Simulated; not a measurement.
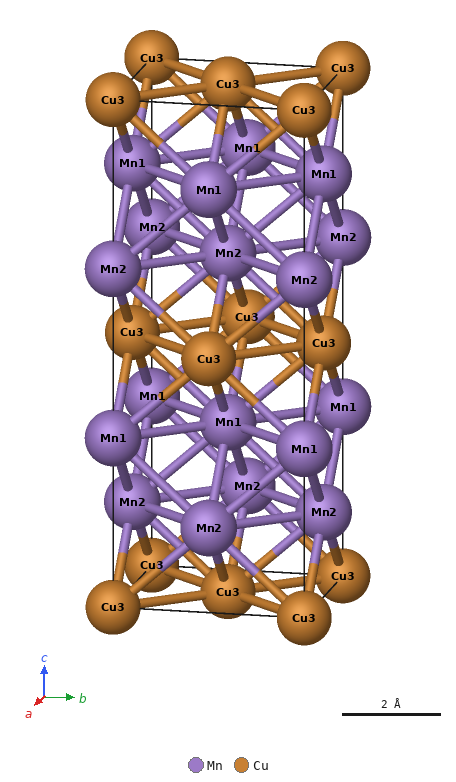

**Figure 1.** The input geometry (ball-and-stick view of the cell 4 times as large as that of the calculation, set on its symmetry axes, seen slightly off an axis; atoms are numbered from 1 in the order of the input). An atom can appear more than once, as a periodic image. Near neighbours in the periodic cell (some may lie outside the picture): Mn has 4 Cu at 2.53 to 2.69 Å and 8 Mn at 2.53 to 2.69 Å; Cu has 4 Cu at 2.69 Å and 8 Mn at 2.53 to 2.69 Å.

## Geometry relaxation, with input and output: Mn₂Cu (part 1 of 2)

The run: geometry relaxation of Mn₂Cu (Fmmm, 3 atoms in the cell). Method and program: DFT PBE, scalar-relativistic, plane waves, PAW, spin-polarised.

The structure was made by a generator, so it may or may not be a known phase. Figures and captions count atoms from 1; the log counts them from 0 in places.

What the program printed:
```
basis.fft_grid_basis auto: the FFT boxes are laid along the combinations [[1, -1, 0], [0, 1, 0], [0, 0, 1]] of the cell's own vectors, 2.691, 5.659 and 2.691 Å long. The dense box has 18×40×18 points. Along the cell's own vectors, as sized, it would have 40×40×18, 2.22 times as many. basis.fft_grid_basis: typed keeps the cell's own vectors: state it where this run's energies or levels are differenced outside the engine with another run's, or held beside a run that keeps those vectors. Those combinations have planes normal to reciprocal vector 3, as the cell's own vectors have. Each planar average written beside output.write_density, output.write_potential has a row for each plane of the box: 18. The volumetric files lie along those combinations, not along the cell's own vectors: a cube or XSF file states them, and fields.json those of NumPy files.
Engine: dft, x86_64-unknown-linux-gnu
Pseudopotentials: kind: paw
Pseudopotential: Mn, paw, valence charge 15, recommended cutoff 420 eV (normal), Mn.paw
Pseudopotential: Cu, paw, valence charge 19, recommended cutoff 420 eV (normal), Cu.paw
Functional definition: PBE
  parameter kappa = 0.804
  parameter beta = 0.06672455060314922
  exchange = pbe_x(kappa = kappa, mu = beta*pi^2/3)
  correlation = pbe_c(beta = beta)
Crystal: 3 atoms, lattice volume = 38.605 Å³
Basis set: ecut = 420 eV, 779 PW (Γ), FFT grids on a1−a2, a2, a3, exchange–correlation on 36×80×36 points (8 copies of the dense FFT grid, shifted against one another)
Bands: 34, of which v1, the nominal top of the filled ones, is band 25 counted from 1 (24 counted from 0)
Symmetry: 8 space group operations
Space group: Fmmm (ITA 69), of the structure as read, at distance tolerance 3.4e-5 Å
Magnetic group: BNS 69.521 (UNI 619), of the structure as read, at distance tolerance 3.4e-5 Å
k-points: 865 of 5832
Non-local potential: Mn, projectors of the file, l = 0: 3, l = 1: 2, l = 2: 3, l = 3: 1
Non-local potential: Cu, projectors of the file, l = 0: 3, l = 1: 2, l = 2: 3, l = 3: 1
PAW form: soft (Blöchl's): semilocal exchange-correlation on the pseudo side does not see the compensation charge
PAW one-centre angular grid: Mn, 590 points (default); XC on 64 Gauss nodes
PAW one-centre angular grid: Cu, 590 points (default); XC on 64 Gauss nodes
Initial density: superposition of atomic densities (chi_scale 0.1, normalization cell)
Starting moments: Σ|m| = 6.64 μB on 3 of 3 sites
Initial wavefunctions: pseudopotential atomic-orbital guess
Functional: x = pbe(κ = 0.804, μ = 0.2195149727645171), c = pbe(β = 0.06672455060314922)
SCF iter   1: F=—  HF=-14423.474448 eV  |F-HF|=—  |Δ(HF+E_count)|=         —  Δρ=2.25e-1 (↑1.68e-1 ↓2.25e-1)  dr2=5.39e1  dr2_m=3.50e-1  M=6.099 μB ∫|m|=6.202 μB  β_m=0.30  ethr=3.10e-3  ⟨swp⟩=4.4  Hψ=188901  notcnv=0  defer=18
Mixer restart at iter 1: flushing history
preconditioner: auto → Kerker (q_TF=auto, 2.839 Å⁻¹)  [metal: Δε(μ)=0.000 eV  Ē_g=7.444 eV  σ=0.100 eV  W_gap=0.00  n_scr=12 (ndim 8)  ℏωp=29.9 eV  f_vac=0.000  D(μ)=5.57/eV (n_scr^D=88)]
spin=Collinear: Kerker preconditioning applied to the charge; magnetization (m = ρ↑ − ρ↓) channel mixes plain (no charge-response kernel on spin).
SCF iter   2: F=—  HF=-14423.882671 eV  |F-HF|=—  |Δ(HF+E_count)|=   4.08e-1  Δρ=8.12e-2 (↑8.12e-2 ↓8.08e-2)  dr2=4.79e0  dr2_m=2.78e-2  M=6.086 μB ∫|m|=6.157 μB  β_m=0.26  ethr=3.10e-3  ⟨swp⟩=3.0  Hψ=159318  notcnv=0  defer=4407
SCF iter   3: F=—  HF=-14421.823105 eV  |F-HF|=—  |Δ(HF+E_count)|=    2.06e0  Δρ=2.15e-2 (↑1.72e-2 ↓2.15e-2)  dr2=9.35e-1  dr2_m=4.99e-2  M=6.205 μB ∫|m|=6.293 μB  β_m=0.38  ethr=3.10e-3  ⟨swp⟩=2.9  Hψ=133736  notcnv=0  defer=4561
SCF iter   4: F=—  HF=-14421.892642 eV  |F-HF|=—  |Δ(HF+E_count)|=   6.95e-2  Δρ=3.68e-2 (↑2.37e-2 ↓3.68e-2)  dr2=2.10e0  dr2_m=5.36e-2  M=6.311 μB ∫|m|=6.445 μB  β_m=0.55  ethr=1.91e-3  ⟨swp⟩=2.4  Hψ=102325  notcnv=0  defer=4548
SCF iter   5: F=—  HF=-14421.908528 eV  |F-HF|=—  |Δ(HF+E_count)|=   1.59e-2  Δρ=3.58e-2 (↑2.11e-2 ↓3.58e-2)  dr2=6.93e-1  dr2_m=4.52e-2  M=6.224 μB ∫|m|=6.412 μB  β_m=0.55  ethr=1.91e-3  ⟨swp⟩=3.0  Hψ=103025  notcnv=0  defer=4548
SCF iter   6: F=—  HF=-14421.931493 eV  |F-HF|=—  |Δ(HF+E_count)|=   2.30e-2  Δρ=1.77e-2 (↑9.75e-3 ↓1.77e-2)  dr2=1.61e-1  dr2_m=6.91e-3  M=6.263 μB ∫|m|=6.440 μB  β_m=0.78  ethr=1.41e-3  ⟨swp⟩=2.3  Hψ=85286  notcnv=0  defer=4416
SCF iter   7: F=—  HF=-14421.923127 eV  |F-HF|=—  |Δ(HF+E_count)|=         —  Δρ=3.73e-3 (↑3.73e-3 ↓1.75e-3)  dr2=7.80e-3  dr2_m=6.00e-4  M=6.255 μB ∫|m|=6.432 μB  β_m=0.78  ethr=3.28e-4  ⟨swp⟩=2.0  Hψ=88430  notcnv=0  defer=4416
Mixer restart at iter 7: flushing history
SCF iter   8: F=—  HF=-14421.925272 eV  |F-HF|=—  |Δ(HF+E_count)|=   2.15e-3  Δρ=4.77e-3 (↑4.42e-3 ↓4.77e-3)  dr2=2.02e-2  dr2_m=1.90e-3  M=6.294 μB ∫|m|=6.476 μB  β_m=0.78  ethr=1.59e-5  ⟨swp⟩=2.1  Hψ=110816  notcnv=0  defer=4411
SCF iter   9: F=—  HF=-14421.922491 eV  |F-HF|=—  |Δ(HF+E_count)|=   2.78e-3  Δρ=1.63e-3 (↑1.63e-3 ↓1.06e-3)  dr2=1.49e-3  dr2_m=1.75e-4  M=6.279 μB ∫|m|=6.460 μB  β_m=0.75  ethr=1.59e-5  ⟨swp⟩=2.0  Hψ=107299  notcnv=0  defer=4406
SCF iter  10: F=—  HF=-14421.922433 eV  |F-HF|=—  |Δ(HF+E_count)|=   5.76e-5  Δρ=1.61e-3 (↑1.24e-3 ↓1.61e-3)  dr2=1.87e-3  dr2_m=1.30e-4  M=6.269 μB ∫|m|=6.452 μB  β_m=0.58  ethr=3.03e-6  ⟨swp⟩=2.0  Hψ=101891  notcnv=0  defer=4407
SCF iter  11: F=—  HF=-14421.922073 eV  |F-HF|=—  |Δ(HF+E_count)|=   3.61e-4  Δρ=4.06e-4 (↑3.18e-4 ↓4.06e-4)  dr2=2.04e-4  dr2_m=4.80e-6  M=6.273 μB ∫|m|=6.457 μB  β_m=0.79  ethr=3.03e-6  ⟨swp⟩=2.1  Hψ=75489  notcnv=0  defer=4406
SCF iter  12: F=—  HF=-14421.922043 eV  |F-HF|=—  |Δ(HF+E_count)|=   2.92e-5  Δρ=8.86e-5 (↑5.90e-5 ↓8.86e-5)  dr2=4.53e-6  dr2_m=4.75e-7  M=6.273 μB ∫|m|=6.457 μB  β_m=0.89  ethr=4.16e-7  ⟨swp⟩=1.9  Hψ=70547  notcnv=0  defer=4406
SCF iter  13: F=—  HF=-14421.922044 eV  |F-HF|=—  |Δ(HF+E_count)|=   1.12e-6  Δρ=6.76e-5 (↑6.05e-5 ↓6.76e-5)  dr2=4.26e-6  dr2_m=1.81e-7  M=6.273 μB ∫|m|=6.457 μB  β_m=0.91  ethr=9.25e-9  ⟨swp⟩=1.4  Hψ=62702  notcnv=0  defer=4406
SCF iter  14: F=—  HF=-14421.922044 eV  |F-HF|=—  |Δ(HF+E_count)|=   6.70e-7  Δρ=1.07e-5 (↑1.07e-5 ↓5.88e-6)  dr2=6.28e-8  dr2_m=7.16e-9  M=6.273 μB ∫|m|=6.457 μB  β_m=0.96  ethr=8.70e-9  ⟨swp⟩=2.1  Hψ=75719  notcnv=0  defer=4406
SCF iter  15: F=-14421.922044 eV  HF=-14421.922044 eV  |F-HF|=9.99e-9  |Δ(HF+E_count)|=   6.67e-9  Δρ=4.47e-6 (↑4.47e-6 ↓1.71e-6)  dr2=1.21e-8  dr2_m=9.48e-10  M=6.273 μB ∫|m|=6.457 μB  ethr=1.28e-10  ⟨swp⟩=11.5  Hψ=381665  notcnv=0
SCF 1 converged in 15 iterations: F = -14421.922044 eV  dr2 = 1.21e-8
  greatest PAW one-centre occupation: 1.001 electrons in one spin orbital (limit 2), on the Mn atom at site 1 (counted from 0), in its partial waves of l = 1
relax step   1: F+E_penalty+E_count = -14421.92204378 eV  Δ(F+E_penalty+E_count) = +0.000e0 eV  max|allowed force component| = 5.465e-3 eV/Å  Δτ_max = 0.0000 Å  P = +1.053 GPa  Ω = 38.605 Å³  (15 SCF iters, dr2 threshold 1.00e-7 eV, accepted)
Crystal: 3 atoms, lattice volume = 38.589 Å³
Basis set: ecut = 420 eV, 789 PW (Γ), FFT grids on a1−a2, a2, a3, exchange–correlation on 36×80×36 points (8 copies of the dense FFT grid, shifted against one another)
Initial density: handed on by an earlier stage of this run
Starting moments: Σ|m| = 6.64 μB on 3 of 3 sites; this step starts from the density that it was given
Initial wavefunctions: those handed on with the density
iter 1 solved again at ethr=6.41e-7 eV; its pass at ethr=3.10e-3 eV (dr2=3.14e-4 eV) is discarded
SCF iter   1: F=—  HF=-14421.973719 eV  |F-HF|=—  |Δ(HF+E_count)|=         —  Δρ=1.99e-3 (↑1.99e-3 ↓1.76e-3)  dr2=2.86e-4  dr2_m=1.05e-3  M=6.297 μB ∫|m|=6.479 μB  β_m=0.65  ethr=6.41e-7  ⟨swp⟩=3.0  Hψ=368470  notcnv=0
preconditioner: auto → none  [metal: Δε(μ)=0.001 eV  Ē_g=8.104 eV  σ=0.100 eV  W_gap=0.01  n_scr=2 (ndim 8)  ℏωp=29.9 eV  f_vac=0.000  D(μ)=2.60/eV (n_scr^D=28)]
SCF iter   2: F=—  HF=-14421.974404 eV  |F-HF|=—  |Δ(HF+E_count)|=   6.85e-4  Δρ=8.94e-4 (↑7.80e-4 ↓8.94e-4)  dr2=2.88e-4  dr2_m=1.82e-4  M=6.298 μB ∫|m|=6.480 μB  β_m=0.63  ethr=5.84e-7  ⟨swp⟩=2.0  Hψ=89726  notcnv=0
SCF iter   3: F=—  HF=-14421.974941 eV  |F-HF|=—  |Δ(HF+E_count)|=   5.38e-4  Δρ=1.79e-3 (↑1.24e-3 ↓1.79e-3)  dr2=3.19e-3  dr2_m=7.25e-5  M=6.297 μB ∫|m|=6.479 μB  β_m=0.63  ethr=5.84e-7  ⟨swp⟩=2.0  Hψ=101453  notcnv=0
SCF iter   4: F=—  HF=-14421.974597 eV  |F-HF|=—  |Δ(HF+E_count)|=   3.44e-4  Δρ=3.25e-4 (↑3.25e-4 ↓3.25e-4)  dr2=8.11e-5  dr2_m=7.62e-6  M=6.300 μB ∫|m|=6.483 μB  β_m=0.50  ethr=5.84e-7  ⟨swp⟩=2.0  Hψ=101340  notcnv=0
SCF iter   5: F=—  HF=-14421.974577 eV  |F-HF|=—  |Δ(HF+E_count)|=   2.04e-5  Δρ=8.04e-5 (↑8.04e-5 ↓7.81e-5)  dr2=1.40e-6  dr2_m=1.61e-6  M=6.300 μB ∫|m|=6.482 μB  β_m=0.60  ethr=1.65e-7  ⟨swp⟩=2.0  Hψ=77163  notcnv=0
SCF iter   6: F=—  HF=-14421.974580 eV  |F-HF|=—  |Δ(HF+E_count)|=   2.84e-6  Δρ=7.97e-5 (↑7.97e-5 ↓3.20e-5)  dr2=3.68e-6  dr2_m=4.95e-7  M=6.299 μB ∫|m|=6.482 μB  β_m=0.60  ethr=2.86e-9  ⟨swp⟩=2.0  Hψ=100595  notcnv=0
SCF iter   7: F=—  HF=-14421.974581 eV  |F-HF|=—  |Δ(HF+E_count)|=   7.84e-7  Δρ=1.65e-5 (↑1.65e-5 ↓1.52e-5)  dr2=3.13e-7  dr2_m=2.88e-8  M=6.300 μB ∫|m|=6.482 μB  β_m=0.80  ethr=2.86e-9  ⟨swp⟩=2.0  Hψ=87766  notcnv=0
SCF iter   8: F=—  HF=-14421.974581 eV  |F-HF|=—  |Δ(HF+E_count)|=   6.05e-7  Δρ=5.88e-6 (↑5.88e-6 ↓3.39e-6)  dr2=2.93e-8  dr2_m=2.44e-9  M=6.300 μB ∫|m|=6.482 μB  β_m=0.90  ethr=6.39e-10  ⟨swp⟩=2.1  Hψ=85429  notcnv=0
SCF iter   9: F=-14421.974581 eV  HF=-14421.974581 eV  |F-HF|=1.03e-7  |Δ(HF+E_count)|=   8.66e-8  Δρ=9.80e-6 (↑9.80e-6 ↓7.01e-6)  dr2=1.11e-7  dr2_m=4.67e-9  M=6.300 μB ∫|m|=6.482 μB  ethr=5.99e-11  ⟨swp⟩=5.9  Hψ=340573  notcnv=0
the search or the solves at the SCF's close seem to have found levels that the self-consistency loop had missed (the run counts 1). By its estimate they hold under 1e-12 electrons; where the run keeps them, the occupations were computed again with them
SCF 2 converged in 9 iterations: F = -14421.974581 eV  dr2 = 1.11e-7
[... from here on the iterations of each SCF are left out, up to the last one ...]
relax step   2: F+E_penalty+E_count = -14421.97458112 eV  Δ(F+E_penalty+E_count) = -5.254e-2 eV  max|allowed force component| = 5.386e-3 eV/Å  Δτ_max = 0.0002 Å  P = +0.987 GPa  Ω = 38.589 Å³  energy of the carried Pulay correction = -1.052e-5 eV  (9 SCF iters, dr2 threshold 3.00e-7 eV, accepted)
Crystal: 3 atoms, lattice volume = 38.828 Å³
Basis set: ecut = 420 eV, 773 PW (Γ), FFT grids on a1−a2, a2, a3, exchange–correlation on 36×80×36 points (8 copies of the dense FFT grid, shifted against one another)
preconditioner: auto → none  [metal: Δε(μ)=0.002 eV  Ē_g=8.082 eV  σ=0.100 eV  W_gap=0.01  n_scr=2 (ndim 8)  ℏωp=29.8 eV  f_vac=0.000  D(μ)=2.53/eV (n_scr^D=24)]
the search or the solves at the SCF's close seem to have found levels that the self-consistency loop had missed (the run counts 3). By its estimate they hold under 1e-12 electrons; where the run keeps them, the occupations were computed again with them
SCF 3 converged in 12 iterations: F = -14422.003924 eV  dr2 = 9.48e-12
relax step   3: F+E_penalty+E_count = -14422.00392446 eV  Δ(F+E_penalty+E_count) = -2.934e-2 eV  max|allowed force component| = 2.791e-2 eV/Å  Δτ_max = 0.0008 Å  P = +0.192 GPa  Ω = 38.828 Å³  energy of the carried Pulay correction = -1.487e-4 eV  (12 SCF iters, dr2 threshold 3.00e-7 eV, accepted)
Crystal: 3 atoms, lattice volume = 38.913 Å³
Basis set: ecut = 420 eV, 775 PW (Γ), FFT grids on a1−a2, a2, a3, exchange–correlation on 36×80×36 points (8 copies of the dense FFT grid, shifted against one another)
preconditioner: auto → none  [metal: Δε(μ)=0.003 eV  Ē_g=8.066 eV  σ=0.100 eV  W_gap=0.02  n_scr=2 (ndim 8)  ℏωp=29.8 eV  f_vac=0.000  D(μ)=2.49/eV (n_scr^D=24)]
the search or the solves at the SCF's close seem to have found levels that the self-consistency loop had missed (the run counts 1). By its estimate they hold under 1e-12 electrons; where the run keeps them, the occupations were computed again with them
SCF 4 converged in 9 iterations: F = -14422.004044 eV  dr2 = 8.03e-8
relax step   4: F+E_penalty+E_count = -14422.00404354 eV  Δ(F+E_penalty+E_count) = -1.191e-4 eV  max|allowed force component| = 7.526e-3 eV/Å  Δτ_max = 0.0022 Å  P = -0.066 GPa  Ω = 38.913 Å³  energy of the carried Pulay correction = -1.904e-4 eV  (9 SCF iters, dr2 threshold 3.00e-7 eV, accepted)
Crystal: 3 atoms, lattice volume = 38.903 Å³
preconditioner: auto → none  [metal: Δε(μ)=0.004 eV  Ē_g=8.064 eV  σ=0.100 eV  W_gap=0.02  n_scr=2 (ndim 8)  ℏωp=29.8 eV  f_vac=0.000  D(μ)=2.51/eV (n_scr^D=24)]
SCF 5 converged in 8 iterations: F = -14422.004068 eV  dr2 = 1.53e-8
relax step   5: F+E_penalty+E_count = -14422.00406792 eV  Δ(F+E_penalty+E_count) = -2.438e-5 eV  max|allowed force component| = 1.423e-3 eV/Å  Δτ_max = 0.0005 Å  P = -0.031 GPa  Ω = 38.903 Å³  energy of the carried Pulay correction = -1.859e-4 eV  (8 SCF iters, dr2 threshold 3.74e-8 eV, accepted)
Crystal: 3 atoms, lattice volume = 38.895 Å³
preconditioner: auto → none  [metal: Δε(μ)=0.001 eV  Ē_g=8.064 eV  σ=0.100 eV  W_gap=0.00  n_scr=2 (ndim 8)  ℏωp=29.8 eV  f_vac=0.000  D(μ)=2.51/eV (n_scr^D=24)]
SCF 6 converged in 8 iterations: F = -14422.004078 eV  dr2 = 6.27e-9
relax step   6: F+E_penalty+E_count = -14422.00407760 eV  Δ(F+E_penalty+E_count) = -9.678e-6 eV  max|allowed force component| = 3.475e-4 eV/Å  Δτ_max = 0.0002 Å  P = -0.001 GPa  Ω = 38.895 Å³  energy of the carried Pulay correction = -1.822e-4 eV  (8 SCF iters, dr2 threshold 7.37e-9 eV, accepted)
Initial wavefunctions: pseudopotential atomic-orbital guess (no wavefunctions were taken with the density)
preconditioner: auto → none  [metal: Δε(μ)=0.000 eV  Ē_g=8.064 eV  σ=0.100 eV  W_gap=0.00  n_scr=2 (ndim 8)  ℏωp=29.8 eV  f_vac=0.000  D(μ)=2.51/eV (n_scr^D=24)]
SCF 7 converged in 12 iterations: F = -14422.004360 eV  dr2 = 3.95e-12
relax step   7: F+E_penalty+E_count = -14422.00435991 eV  Δ(F+E_penalty+E_count) = -2.823e-4 eV  max|allowed force component| = 3.932e-4 eV/Å  Δτ_max = 0.0000 Å  P = +0.033 GPa  Ω = 38.895 Å³  stress off target by 7.89e-2 GPa  SCF on the basis re-selected at this cell (its energy is not comparable with the rows above)  (12 SCF iters)
basis re-selected at this cell: Δ(F+E_penalty+E_count) = -2.823e-4 eV, ΔP = +0.034 GPa vs the last step (what re-selecting the basis moved, of the pressure what is left beyond the Pulay correction that the steps carried, after the strain that the cell walked since its last selection, with what the two solves' SCF thresholds leave and, on support functions, any second-order correction that the steps lacked; it is no measure of the basis error at this ecutwfc). This SCF's stress stands 7.89e-2 GPa from its target on what of the cell is left free (relax.cell.stress_tol is 5.00e-2 GPa) and its largest allowed force component is 3.93e-4 eV/Å (relax.f_tol is 1.00e-2 eV/Å): not within both, so this SCF does not close the relaxation
Crystal: 3 atoms, lattice volume = 38.905 Å³
Basis set: ecut = 420 eV, 783 PW (Γ), FFT grids on a1−a2, a2, a3, exchange–correlation on 36×80×36 points (8 copies of the dense FFT grid, shifted against one another)
preconditioner: auto → none  [metal: Δε(μ)=0.005 eV  Ē_g=8.063 eV  σ=0.100 eV  W_gap=0.03  n_scr=2 (ndim 8)  ℏωp=29.8 eV  f_vac=0.000  D(μ)=2.51/eV (n_scr^D=24)]
SCF 8 converged in 8 iterations: F = -14422.004361 eV  dr2 = 6.43e-9
relax step   8: F+E_penalty+E_count = -14422.00436078 eV  Δ(F+E_penalty+E_count) = -8.699e-7 eV  max|allowed force component| = 4.386e-5 eV/Å  Δτ_max = 0.0001 Å  P = +0.001 GPa  Ω = 38.905 Å³  energy of the carried Pulay correction = -4.535e-6 eV  (8 SCF iters, dr2 threshold 1.56e-8 eV, accepted)
iter 1 solved again at ethr=2.43e-9 eV; its pass at ethr=3.10e-3 eV (dr2=1.19e-6 eV) is discarded
SCF iter   1: F=—  HF=-14422.004355 eV  |F-HF|=—  |Δ(HF+E_count)|=         —  Δρ=4.94e-5 (↑4.94e-5 ↓4.78e-5)  dr2=7.56e-8  dr2_m=2.74e-10  M=6.362 μB ∫|m|=6.544 μB  β_m=0.65  ethr=2.43e-9  ⟨swp⟩=4.2  Hψ=396161  notcnv=0
SCF iter   2: F=—  HF=-14422.004364 eV  |F-HF|=—  |Δ(HF+E_count)|=   8.81e-6  Δρ=1.73e-5 (↑1.73e-5 ↓1.68e-5)  dr2=1.03e-8  dr2_m=4.64e-11  M=6.362 μB ∫|m|=6.544 μB  β_m=0.64  ethr=1.54e-10  ⟨swp⟩=1.0  Hψ=58842  notcnv=0
SCF iter   3: F=—  HF=-14422.004365 eV  |F-HF|=—  |Δ(HF+E_count)|=   1.23e-6  Δρ=6.70e-6 (↑4.50e-6 ↓6.70e-6)  dr2=3.92e-8  dr2_m=4.67e-10  M=6.361 μB ∫|m|=6.544 μB  β_m=0.39  ethr=2.10e-11  ⟨swp⟩=2.0  Hψ=95927  notcnv=0  recentre
SCF iter   4: F=—  HF=-14422.004365 eV  |F-HF|=—  |Δ(HF+E_count)|=   3.80e-9  Δρ=2.21e-7 (↑2.21e-7 ↓1.67e-7)  dr2=8.51e-12  dr2_m=9.34e-12  M=6.362 μB ∫|m|=6.544 μB  β_m=0.41  ethr=2.10e-11  ⟨swp⟩=2.0  Hψ=78547  notcnv=0
SCF iter   5: F=—  HF=-14422.004365 eV  |F-HF|=—  |Δ(HF+E_count)|=   1.58e-8  Δρ=1.34e-7 (↑8.23e-8 ↓1.34e-7)  dr2=5.69e-12  dr2_m=2.38e-12  M=6.362 μB ∫|m|=6.544 μB  β_m=0.61  ethr=1.00e-12  ⟨swp⟩=1.7  Hψ=68045  notcnv=0
SCF iter   6: F=—  HF=-14422.004365 eV  |F-HF|=—  |Δ(HF+E_count)|=  5.09e-11  Δρ=9.37e-8 (↑9.37e-8 ↓8.39e-8)  dr2=1.00e-11  dr2_m=3.48e-13  M=6.361 μB ∫|m|=6.544 μB  β_m=0.79  ethr=1.00e-12  ⟨swp⟩=1.0  Hψ=58820  notcnv=0
SCF iter   7: F=—  HF=-14422.004365 eV  |F-HF|=—  |Δ(HF+E_count)|=  2.91e-11  Δρ=4.63e-8 (↑4.63e-8 ↓3.81e-8)  dr2=7.38e-12  dr2_m=1.21e-13  M=6.361 μB ∫|m|=6.544 μB  β_m=0.76  ethr=1.00e-12  ⟨swp⟩=1.0  Hψ=58820  notcnv=0
SCF iter   8: F=-14422.004365 eV  HF=-14422.004365 eV  |F-HF|=1.27e-11  |Δ(HF+E_count)|=  7.28e-12  Δρ=1.18e-7 (↑1.18e-7 ↓7.57e-8)  dr2=1.28e-11  dr2_m=5.07e-13  M=6.361 μB ∫|m|=6.544 μB  ethr=1.00e-12  ⟨swp⟩=3.4  Hψ=214897  notcnv=0
SCF 9 converged in 8 iterations: F = -14422.004365 eV  dr2 = 1.28e-11
relax step   9: F+E_penalty+E_count = -14422.00436498 eV  Δ(F+E_penalty+E_count) = -4.201e-6 eV  max|allowed force component| = 2.642e-5 eV/Å  Δτ_max = 0.0000 Å  P = +0.001 GPa  Ω = 38.905 Å³  stress off target by 4.45e-3 GPa  SCF on the basis re-selected at this cell (its energy is not comparable with the rows above)  (8 SCF iters)
```

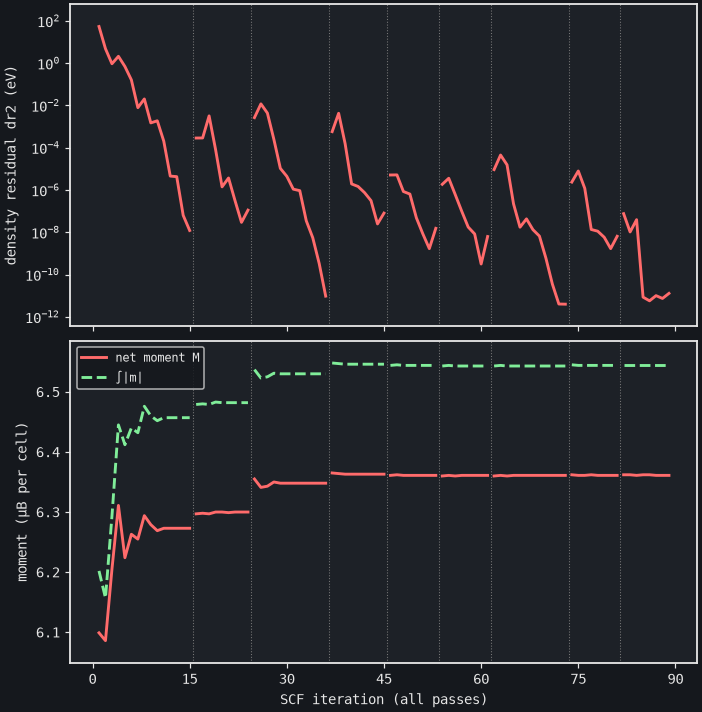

**Figure 2.** Convergence of the self-consistent field: density residual dr2 and magnetic moment against the SCF iteration. The dotted lines part the SCF passes of the relaxation: geometry steps, rejected trials and re-solves on a re-selected basis. The 9 passes take 8 to 15 iterations each, 89 in all. The net moment goes from 6.1 to 6.4 μB per cell.

The PBE cell relaxation behind this (3 atoms in its input) took 3.9 min of wall time on 4 threads of Intel Xeon 6975P-C (Granite Rapids), with a peak memory of 1.8 GiB. The command was `dft run input.yaml --threads 4 --pin off --max-ram 8192MiB --backend cpu --events-out ev --progress --plain --runs-dir out`. The host was shared, and the program was a development build.
